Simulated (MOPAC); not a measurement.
# MNDOD run of CH3FMgO (SMILES C[O][Mg][F])

What is the vertical ionisation energy of CH3FMgO at MNDOD? 

The calculation is run with MOPAC 23.2.5.

7 further runs of the same task are left out: 1 that didn't finish, 6 set aside as unsound or not needed.

## 1. The system as given

CH3FMgO: 7 atoms, total charge 0, spin state singlet. As SMILES, `C[O][Mg][F]`. The shape was relaxed beforehand at MNDOD.

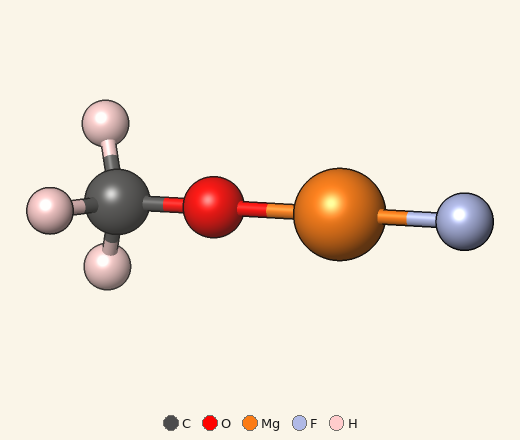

The structure, seen from a chosen angle (carbon dark grey, oxygen red, magnesium orange, fluorine light blue, hydrogen pink).

## 2. The harmonic vibrations at MNDOD

Contents of calc.mop:

```
MNDOD SINGLET FORCE THERMO THREADS=1 AUX(PRECISION=6)
CH3FMgO, MNDOD

C      0.033302 +1     1.140523 +1     0.109253 +1
O     -0.003176 +1    -0.204946 +1    -0.025943 +1
Mg    -0.049534 +1    -1.964877 +1    -0.206845 +1
F     -0.094851 +1    -3.707959 +1    -0.385525 +1
H     -0.823961 +1     1.636417 +1    -0.422801 +1
H     -0.022456 +1     1.452836 +1     1.187786 +1
H      0.979999 +1     1.576442 +1    -0.312229 +1
```

Launch:

```sh
mopac calc.mop
```

calc.out:

```text
MOPAC v23.2.5
MNDOD CALCULATION RESULTS
[...]
           Empirical Formula: C H3 O Mg F  =     7 atoms
      MOLECULAR POINT GROUP   :   C3v
[...]
 DIPOLE           X         Y         Z       TOTAL
 POINT-CHG.    -0.878    -0.000    -0.002     0.878
 HYBRID        -0.367    -0.001    -0.000     0.367
 SUM           -1.244    -0.001    -0.002     1.244
          GRADIENT NORM =   0.02338
[...]
          ZERO POINT ENERGY      28.397 KCAL/MOL
[...]
 FREQUENCY            89.08         C 1 -- O 2         +27.1% (637.3%)      0.0%
[...]
 FREQUENCY           113.35         C 1 -- O 2         +28.9% (163.3%)      0.0%
[...]
 FREQUENCY          1540.60         C 1 -- H 6         +21.6% ( 42.3%)      0.1%
[...]
 FREQUENCY          1618.87         C 1 -- O 2         +33.1% ( 93.7%)    100.0%
[...]
 FREQUENCY          3158.44         C 1 -- H 6         +58.1% ( 78.7%)     98.7%
[...]
 FREQUENCY          3247.24         C 1 -- H 5         +33.1% ( 55.7%)     96.3%
[...]
   TEMP. (K)   PARTITION FUNCTION   H.O.F.    ENTHALPY  HEAT CAPACITY ENTROPY
                                   KCAL/MOL   CAL/MOLE    CAL/K/MOL  CAL/K/MOL
 298.00  VIB.     0.5188D+02                  2047.2392    10.2361    14.7173
         ROT.     0.1109D+05                   888.3052     2.9809    21.4894
         INT.     0.5752D+06                  2935.5444    13.2170    36.2067
         TRA.     0.6197D+27                  1480.5087     4.9681    38.8318
         TOT.                     -139.878    4416.0531    18.1851    75.0385
 200.00  VIB.     0.1482D+02                  1128.7828     8.5675    11.0019
         ROT.     0.6096D+04                   596.1780     2.9809    20.3007
[...]
           FORCE CONSTANT IN CARTESIAN COORDINATES (Millidynes/A)
    ATOM   CHEMICAL       X               Y               Z
   NUMBER   SYMBOL  FORCE CONSTANT  FORCE CONSTANT  FORCE CONSTANT
      1       C       12.295606        8.549810        8.549798
      2       O       13.648325        0.847090        0.847049
      3      Mg        6.979442        0.109954        0.109932
      4       F        3.790615        0.035443        0.035431
      5       H        1.705843        0.969020        4.677007
      6       H        1.699074        4.686054        0.966741
      7       H        1.709271        2.815631        2.826967
[...]
 * JOB ENDED NORMALLY *
[...]
```

Wall time 0.1 s (1 thread of AMD EPYC 7R13 (Zen 3), shared host).

## 3. The doublet cation: the energy at MNDOD

Contents of calc.mop:

```
MNDOD CHARGE=1 DISP 1SCF DOUBLET UHF AUX(PRECISION=9) THREADS=1
CH3FMgO energy

C 0.033302 1 1.140523 1 0.109253 1
O -0.003176 1 -0.204946 1 -0.025943 1
Mg -0.049534 1 -1.964877 1 -0.206845 1
F -0.094851 1 -3.707959 1 -0.385525 1
H -0.823961 1 1.636417 1 -0.422801 1
H -0.022456 1 1.452836 1 1.187786 1
H 0.979999 1 1.576442 1 -0.312229 1
```

Launch:

```sh
mopac calc.mop
```

calc.out:

```text
MOPAC v23.2.5
MNDOD CALCULATION RESULTS
[...]
           Empirical Formula: C H3 O Mg F  =     7 atoms
      MOLECULAR POINT GROUP   :   C3v
[...]
     SCF FIELD WAS ACHIEVED
[...]
                              SUM =         92.17949 KCAL/MOL = FINAL HEAT OF FORMATION
          TOTAL ENERGY            =       -988.70119 EV
          ELECTRONIC ENERGY       =      -2001.15288 EV
          CORE-CORE REPULSION     =       1012.45169 EV
          COSMO AREA              =        104.98 SQUARE ANGSTROMS
          COSMO VOLUME            =         82.28 CUBIC ANGSTROMS
          IONIZATION POTENTIAL    =         17.939133 EV
          ALPHA SOMO LUMO (EV)    =        -17.996 -5.584
          BETA  SOMO LUMO (EV)    =        -17.939 -9.367
          NO. OF ALPHA ELECTRONS  =         11
          NO. OF BETA  ELECTRONS  =         10
          MOLECULAR WEIGHT        =         74.3375         POINT GROUP:  C3v
[...]
                             CARTESIAN COORDINATES
   1    C        0.033302000     1.140523000     0.109253000
   2    O       -0.003176000    -0.204946000    -0.025943000
   3   Mg       -0.049534000    -1.964877000    -0.206845000
   4    F       -0.094851000    -3.707959000    -0.385525000
   5    H       -0.823961000     1.636417000    -0.422801000
   6    H       -0.022456000     1.452836000     1.187786000
   7    H        0.979999000     1.576442000    -0.312229000
           Empirical Formula: C H3 O Mg F  =     7 atoms
      MOLECULAR POINT GROUP   :   C3v
[...]
              NET ATOMIC CHARGES AND DIPOLE CONTRIBUTIONS
  ATOM NO.   TYPE          CHARGE      No. of ELECS.   s-Pop       p-Pop
    1          C           0.159882        3.8401     1.23545     2.60467
    2          O          -0.255744        6.2557     1.77587     4.47988
    3         Mg           1.236527        0.7635     0.31159     0.45189
    4          F          -0.502141        7.5021     1.84686     5.65528
    5          H           0.142982        0.8570     0.85702
    6          H           0.156582        0.8434     0.84342
    7          H           0.061912        0.9381     0.93809
 DIPOLE           X         Y         Z       TOTAL
 POINT-CHG.    -0.164     7.746     1.038     7.817
 HYBRID         0.017     0.495     0.049     0.498
 SUM           -0.148     8.241     1.087     8.314
[...]
                    (S**2)  =    0.756754
[...]
 * JOB ENDED NORMALLY *
[...]
```

Run time: 0.06 s. Hardware: 1 thread of AMD EPYC 7R13 (Zen 3), shared host.

## 4. Outcome

Level: MNDOD.

```
                                          quantity            value
                   run 2, MNDOD: heat of formation  -139.9 kcal/mol
                      doublet cation: total energy     -36.33410 Eh
        doublet cation: HOMO energy (over α and β)        -17.94 eV
        doublet cation: LUMO energy (over α and β)         -9.37 eV
                 doublet cation: heat of formation    92.2 kcal/mol
                              doublet cation: ⟨S²⟩            0.757
vertical ionisation energy (to the doublet cation)        10.063 eV
```

In words: The vertical ionisation energy comes to 10.06 eV (971 kJ/mol).
